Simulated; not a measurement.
**NiS$_{2}$: Wannier-function calculation**

NiS$_{2}$ (Fm-3m, 3 atoms in the cell), computed with DFT, PBE, plane waves, PAW, no spin polarisation.

The structure was built on a prototype by a generator. The geometry comes from this level: r2SCAN. It belongs to a series of runs on one base structure; here: one more shell. Figures and captions count atoms from 1; the log counts them from 0 in places.

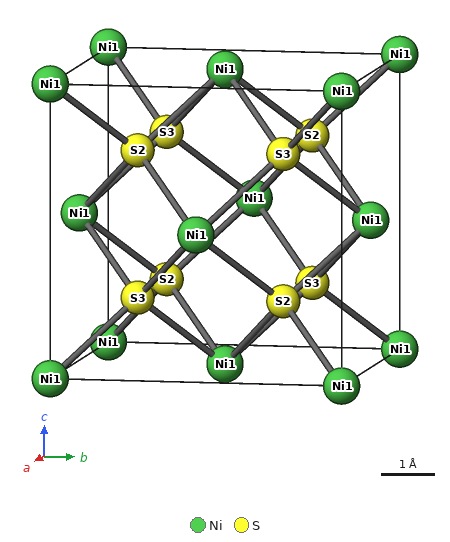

Fig. 1: The structure (ball-and-stick view of the cell 4 times as large as that of the calculation, set on its symmetry axes, seen slightly off an axis; atoms are numbered from 1 in the order of the input). Near neighbours in the crystal (not all of them lie inside the picture): Ni has 8 S at 2.46 Å; S has 4 Ni at 2.46 Å.

### Summary

```csv
quantity,value
outcome,converged
space group (tolerance 0.01 Å),Fm-3m (225)
electrons treated,30
free energy,−7643.2240 eV
total spread of the Wannier functions,17.608 Å²
Fermi energy,10.886 eV
band gap,none (metallic)
hardware,"4 threads of Arm Neoverse V1, 24 GiB of memory available, shared host"
wall time,2.4 s (CPU time 7.9 s)
peak memory,0.4 GiB
```

### Remarks

Settings chosen away from the usual ones: one more shell. The run has no spin polarisation, so a magnetic state may lie lower.

### The input
```yaml
crystal:
  lattice:
    - [0.0, 2.8396653299, 2.8396653299]
    - [2.8396653299, 0.0, 2.8396653299]
    - [2.8396653299, 2.8396653299, 0.0]
  atoms:
    - { symbol: Ni, position: [0.0, 0.0, 0.0] }
    - { symbol: S, position: [0.25, 0.25, 0.25] }
    - { symbol: S, position: [0.75, 0.75, 0.75] }
kpoints:
  mp_grid: { grid: [6, 6, 6] }
  band_path:
    path:
      - [[0.0, 0.0, 0.0], [0.5, 4.373744046354e-35, 0.5], [0.625, 0.25, 0.625]]
      - [[0.375, 0.375, 0.75], [0.0, 0.0, 0.0], [0.5, 0.5, 0.5], [0.5, 0.25, 0.75], [0.5, 4.373744046354e-35, 0.5]]
    npoints: 10
hamiltonian:
  xc: pbe
scf:
  occupations: { method: fermi_dirac, width: 0.02 }
  n_extra_bands: 6
output:
  forces: false
  stress: false
  eigenvalues: true
  wannier:
    kmesh: [6, 6, 6]
    projections: [{ species: S, l: s, shell: 3 }, { species: S, l: p, shell: 3 }]
    minimise: true
    write_hr: true
    conv_tol: 1.0e-08
    max_iter: 1000
```

### File wannier.win
```
! dft wannier90 interface
! projections by site (counted from 0) and shell: 1 3S, 2 3S, 1 3P, 2 3P
! states of the run's bands (counted from 1): 5-6, combinations of 7-17
! their least projectability: 0.8323
num_bands = 8
num_wann  = 8
num_iter  = 2000
conv_tol = 1e-8
conv_window = 5
guiding_centres = true
write_hr = true

begin unit_cell_cart
Ang
                      0.0             2.8396653299             2.8396653299
             2.8396653299                      0.0             2.8396653299
             2.8396653299             2.8396653299                      0.0
end unit_cell_cart

begin atoms_frac
Ni                       0.0                      0.0                      0.0
S                       0.25                     0.25                     0.25
S                       0.75                     0.75                     0.75
end atoms_frac

mp_grid = 6 6 6
```

Launched with:
```bash
dft run input.yaml --threads 4 --pin off --max-ram 3686MiB --backend cpu --events-out ev --progress --plain --runs-dir out
```

### Log
```
scf.n_extra_bands = 6 over 15 filled bands (N_el = 30.0): the run solves 21 bands
Engine: dft, aarch64-unknown-linux-gnu
Pseudopotentials: kind: paw
Pseudopotential: Ni, paw, valence charge 18, recommended cutoff 420 eV (normal), Ni.paw
Pseudopotential: S, paw, valence charge 6, recommended cutoff 420 eV (normal), S.paw
Functional definition: PBE
  parameter kappa = 0.804
  parameter beta = 0.06672455060314922
  exchange = pbe_x(kappa = kappa, mu = beta*pi^2/3)
  correlation = pbe_c(beta = beta)
Crystal: 3 atoms, lattice volume = 45.796 Å³
Basis set: ecut = 420 eV, 893 PW (Γ)
Bands: 21, of which v1, the nominal top of the filled ones, is band 15 counted from 1 (14 counted from 0)
Symmetry: 48 space group operations
Space group: Fm-3m (ITA 225), of the structure as read, at distance tolerance 3.6e-5 Å
k-points: 16 of 216
Non-local potential: Ni, projectors of the file, l = 0: 3, l = 1: 2, l = 2: 3, l = 3: 1
Non-local potential: S, projectors of the file, l = 0: 2, l = 1: 2, l = 2: 2
PAW form: soft (Blöchl's): semilocal exchange-correlation on the pseudo side does not see the compensation charge
PAW one-centre angular grid: Ni, 590 points (default); XC on 64 Gauss nodes
PAW one-centre angular grid: S, 110 points (default); XC on 64 Gauss nodes
Initial density: superposition of atomic densities (neutral atoms: chi_scale 0, normalization atom), corrected by the library's trained network
Initial wavefunctions: pseudopotential atomic-orbital guess
Functional: x = pbe(κ = 0.804, μ = 0.2195149727645171), c = pbe(β = 0.06672455060314922)
SCF iter   1: F=—  HF=-7643.231544 eV  |F-HF|=—  |Δ(HF+E_count)|=         —  Δρ=1.53e-2  dr2=1.10e-1  ethr=1.77e-3  ⟨swp⟩=6.0  Hψ=1644  notcnv=0
preconditioner: auto → LDOS  [metal: Δε(μ)=0.016 eV  Ē_g=10.038 eV  σ=0.020 eV  W_gap=0.19  n_scr=14 (ndim 8)  ℏωp=25.7 eV  f_vac=0.020  D(μ)=6.47/eV (n_scr^D=112)  β→1.0]
SCF iter   2: F=—  HF=-7643.225453 eV  |F-HF|=—  |Δ(HF+E_count)|=   6.09e-3  Δρ=9.49e-3  dr2=3.66e-2  ethr=3.66e-4  ⟨swp⟩=1.9  Hψ=496  notcnv=0  defer=3
SCF iter   3: F=—  HF=-7643.224206 eV  |F-HF|=—  |Δ(HF+E_count)|=   1.25e-3  Δρ=1.12e-3  dr2=3.44e-4  ethr=1.22e-4  ⟨swp⟩=2.0  Hψ=387  notcnv=0  defer=14
SCF iter   4: F=—  HF=-7643.224459 eV  |F-HF|=—  |Δ(HF+E_count)|=   2.54e-4  Δρ=4.08e-3  dr2=5.45e-3  ethr=1.15e-6  ⟨swp⟩=2.0  Hψ=630  notcnv=0  defer=17
SCF iter   5: F=—  HF=-7643.224066 eV  |F-HF|=—  |Δ(HF+E_count)|=   3.94e-4  Δρ=1.01e-3  dr2=3.75e-4  ethr=1.15e-6  ⟨swp⟩=2.1  Hψ=581  notcnv=0  defer=17
SCF iter   6: F=—  HF=-7643.224044 eV  |F-HF|=—  |Δ(HF+E_count)|=   2.18e-5  Δρ=6.59e-5  dr2=2.03e-6  ethr=1.15e-6  ⟨swp⟩=1.0  Hψ=319  notcnv=0  defer=17
SCF iter   7: F=—  HF=-7643.224040 eV  |F-HF|=—  |Δ(HF+E_count)|=   4.09e-6  Δρ=1.29e-5  dr2=5.32e-8  ethr=3.33e-10  ⟨swp⟩=4.3  Hψ=1179  notcnv=0
SCF iter   8: F=-7643.224040 eV  HF=-7643.224040 eV  |F-HF|=8.19e-10  |Δ(HF+E_count)|=   4.24e-9  Δρ=1.75e-6  dr2=1.34e-9  ethr=1.77e-10  ⟨swp⟩=1.0  Hψ=885  notcnv=0
SCF 1 converged in 8 iterations: F = -7643.224040 eV  dr2 = 1.34e-9
  greatest PAW one-centre occupation: 1.001 electrons in one spin orbital (limit 2), on the Ni atom at site 0 (counted from 0), in its partial waves of l = 1
NSCF: frozen V_eff on 62 k-points
NSCF: frozen V_eff on 19 k-points
the Wannier pass solved 19 of the 216 points of its mesh, and has the states at the others by symmetry: states obtained by the crystal's operations at points that were solved too leave a residual of 3.31e-13 eV (read by the count's bands and the next), within 4.17e-6 eV
NSCF: frozen V_eff on 19 k-points
the Wannier pass solved 19 of the 216 points of its mesh, and has the states at the others by symmetry: states obtained by the crystal's operations at points that were solved too leave a residual of 3.29e-13 eV (read by the count's bands and the next), within 4.17e-6 eV
SCF converged after 8 iterations
Free energy (F): -7643.224040 eV
Harris-Foulkes:  -7643.224040 eV  (|F-HF|=8.19e-10)
Internal energy: -7643.215651 eV  (E = F + TS)
E sigma→0 (E₀):  -7643.219845 eV
Entropy (-TS):   -0.008388 eV (-2.796 meV/atom)
Fermi energy:    10.885565 eV
--- Per-component energies (eV) ---
  E_band       = -380.290694
  E_kinetic    = 491.894881
  E_local      = -5018.730017  (includes V_loc(G=0)·N_el)
  E_nonlocal   = 699.493198
  E_hartree    = 2135.180835
  E_xc         = -277.046409
  E_vxc        = -281.733819  (∫ρ·V_xc dr)
  E_paw        = -2833.670267  (= ΣΔE_a)
  E_vpaw       = -541.580276  (= ΣTr[D̂ρ^β])
  E_aug_tail   = 0.000491  (compensation charges beyond the density's cutoff)
  E_ewald      = -2840.338365
  E_smearing   = -0.008388  (= −TS)
  E_closure    = -0.000000  (closes the sum)
  Σ components = -7643.224040   (vs F -7643.224040, Δ=0.00e0)
--- Band table (eV; the first three rows and the last of 16) ---
  k-point 0: bands = ["-92.7928", "-53.2006", "-53.2006", "-53.2006", "-5.3913", "0.1788", "5.1983", "5.1983", "5.1983", "8.5304", "8.5304", "10.1558", "10.1558", "10.1558", "10.7457", "10.7457", "10.7457", "14.5598", "14.5598", "14.5598", "16.3023"]
  k-point 1: bands = ["-92.7928", "-53.2007", "-53.2006", "-53.2006", "-5.1078", "-0.4195", "5.3391", "5.3391", "5.7976", "8.2568", "8.2568", "8.8016", "9.6477", "9.6477", "10.6043", "10.8348", "10.8348", "15.0714", "15.3280", "15.3280", "17.6085"]
  k-point 2: bands = ["-92.7928", "-53.2010", "-53.2006", "-53.2006", "-4.2988", "-1.6892", "5.7211", "5.7211", "6.6593", "7.5226", "7.6460", "7.6460", "8.9327", "8.9327", "9.8907", "10.8814", "10.8814", "16.1663", "17.2051", "17.2051", "19.4545"]
  k-point 15: bands = ["-92.7928", "-53.2010", "-53.2009", "-53.2008", "-3.0726", "-2.2994", "3.0746", "4.1802", "5.9209", "7.5204", "7.9500", "8.7528", "8.9442", "9.5628", "10.7785", "11.9441", "12.8053", "14.2545", "17.5985", "19.4217", "20.5669"]
Wannier search: line search 1 of at most 1000: gauge-dependent spread (as the search counts it) 3.8367335 Å², largest recent change 3.8e-1 Å² and fall left 4.5e-4 Å² against conv_tol 1.0e-8 Å², 0 stops escaped
```

### File wannier.spreads.toml
```
omega_i_ang2 = 15.686228525079855
omega_d_ang2 = 0.014167738945290243
omega_od_ang2 = 1.9073739967878118
omega_total_ang2 = 17.607770260812956
least_projectability = 0.8323160355600376
b_vectors_match_mmn = true
n_iter = 29
converged = true
rejected_fitted_steps = 2

[[wannier]]
r = [4.560504016260628, 3.958491990282075, 3.9584919831927863]
spread = 2.2009712319820025

[[wannier]]
r = [1.1188266388660086, 1.1188266659789674, 1.1188266576652601]
spread = 2.200971244535034

[[wannier]]
r = [1.72083867083271, 1.720838687303494, 1.118826661651626]
spread = 2.2009712484217525

[[wannier]]
r = [1.7208386700101266, 1.1188266532207278, 1.720838677426941]
spread = 2.2009712499582905

[[wannier]]
r = [4.560503984601392, 4.560504003233106, 4.560504007282545]
spread = 2.2009712858733437

[[wannier]]
r = [3.958491987850181, 3.95849198823516, 4.560503994191702]
spread = 2.2009712974116766

[[wannier]]
r = [3.9584919900608164, 4.560503997758254, 3.958491995310014]
spread = 2.200971307398845

[[wannier]]
r = [1.1188266794034092, 1.7208386547311567, 1.7208386642217965]
spread = 2.2009713952312175

[[curvature_check]]
after_line_search = 9
omega_tilde_before_ang2 = 3.835629487022359
krylov_steps = 99
lowest_ritz_value_ang2 = -2.167000192608956
residual_ang2 = 1.0362113931971784e-17
settled = true
first_negative_step = 3
curvature_along_ang2 = -2.1320705800207134
angle_rad = 1.2351123131621982
omega_tilde_after_ang2 = 2.6623217659507943
outcome = "escaped"

[[curvature_check]]
after_line_search = 29
omega_tilde_before_ang2 = 1.9215417357331022
krylov_steps = 22
lowest_ritz_value_ang2 = 0.2853190516913043
residual_ang2 = 9.219596474886043e-10
settled = true
outcome = "no-negative-curvature"
```
